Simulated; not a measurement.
# Single-point calculation, with input and output: Mg₄O₄F (part 1 of 3)

The run: single-point calculation of Mg₄O₄F (slab, 9 atoms in the cell). Method and program: DFT PBE+D3(BJ), scalar-relativistic, plane waves, PAW, PAW set soft_1, spin-polarised.

Figures and captions count atoms from 1; the log counts them from 0 in places.

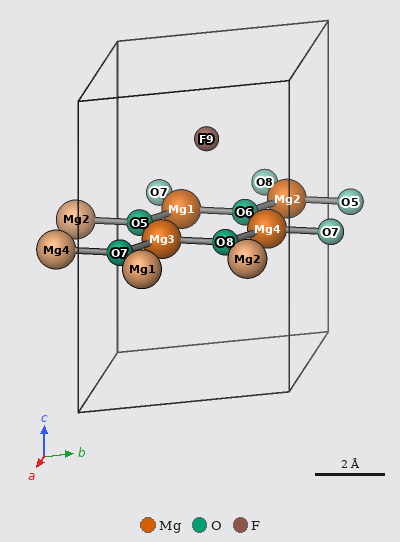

The structure as given in the input (ball-and-stick view of the cell of the calculation, with the vacuum cut short, seen slightly off an axis; neighbours outside the cell are drawn fainter; atoms are numbered from 1 in the order of the input). An atom can appear more than once, as a periodic image.

The input:
```yaml
crystal:
  lattice:
    - [6.5890342344, 0.0, 0.0]
    - [-3.2945171172, 5.7062710334, 0.0]
    - [0.0, 0.0, 17.3]
  atoms:
    - { symbol: Mg, position: [0.1666666667, 0.3333333333, 0.2312138728] }
    - { symbol: Mg, position: [0.1666666667, 0.8333333333, 0.2312138728] }
    - { symbol: Mg, position: [0.6666666667, 0.3333333333, 0.2312138728] }
    - { symbol: Mg, position: [0.6666666667, 0.8333333333, 0.2312138728] }
    - { symbol: O, position: [0.3333333333, 0.1666666667, 0.2312138728] }
    - { symbol: O, position: [0.3333333333, 0.6666666667, 0.2312138728] }
    - { symbol: O, position: [0.8333333333, 0.1666666667, 0.2312138728] }
    - { symbol: O, position: [0.8333333333, 0.6666666667, 0.2312138728] }
    - { symbol: F, position: [0.4166666667, 0.5, 0.3757225434], spin: 1.0 }
basis:
  ecutwfc: 420
kpoints:
  mp_grid: { grid: [6, 6, 1] }
hamiltonian:
  xc: pbe
  pseudopotentials: { kind: paw, paw: { folder: soft_1 } }
  dispersion: d3bj
scf:
  occupations: { method: gaussian, width: 0.05 }
output:
  forces: true
  eigenvalues: true
  populations: true
  write_density: true
  write_potential: true
  elf: true
  volumetric_format: npy
magnetization:
  spin_polarized: true
efield:
  axis: 3
  dipole_correction: true
  ramp_width: 0.04
```

Run as:
```bash
dft run input.yaml --threads 1 --pin off --max-ram 3072MiB --backend cpu --events-out ev --progress --plain --runs-dir out
```

Log:
```
Engine: dft, x86_64-unknown-linux-gnu
Pseudopotentials: kind: paw
Pseudopotential: Mg, paw, valence charge 10, recommended cutoff 420 eV (normal), [file]
Pseudopotential: O, paw, valence charge 6, recommended cutoff 420 eV (normal), [file]
Pseudopotential: F, paw, valence charge 7, recommended cutoff 420 eV (normal), [file]
Functional definition: PBE
  parameter kappa = 0.804
  parameter beta = 0.06672455060314922
  exchange = pbe_x(kappa = kappa, mu = beta*pi^2/3)
  correlation = pbe_c(beta = beta)
Crystal: 9 atoms, lattice volume = 650.460 Å³
Basis set: ecut = 420 eV, 12525 PW (Γ), exchange–correlation on 90×90×240 points (8 copies of the dense FFT grid, shifted against one another)
Bands: 45, of which v1, the nominal top of the filled ones, is band 36 counted from 1 (35 counted from 0)
Symmetry: 1 space group operations
k-points: 20 of 36 (time reversal used)
Non-local potential: Mg, projectors of the file, l = 0: 3, l = 1: 2, l = 2: 1
Non-local potential: O, projectors of the file, l = 0: 2, l = 1: 2, l = 2: 1
Non-local potential: F, projectors of the file, l = 0: 2, l = 1: 2, l = 2: 1
PAW form: soft (Blöchl's): semilocal exchange-correlation on the pseudo side does not see the compensation charge
PAW one-centre angular grid: Mg, 110 points (default); XC on 64 Gauss nodes
PAW one-centre angular grid: O, 110 points (default); XC on 64 Gauss nodes
PAW one-centre angular grid: F, 110 points (default); XC on 64 Gauss nodes
Initial density: superposition of atomic densities (neutral atoms: chi_scale 0, normalization atom)
Starting moments: Σ|m| = 1 μB on 1 of 9 sites
Initial wavefunctions: pseudopotential atomic-orbital guess
Functional: x = pbe(κ = 0.804, μ = 0.2195149727645171), c = pbe(β = 0.06672455060314922)
```

Cost: the PBE+D3(BJ) single point behind this (9 atoms in its input) took 90 s on one thread of AMD EPYC 9R45 (Zen 5), with a peak memory of 1.2 GiB. The host was shared, and the program was a development build.
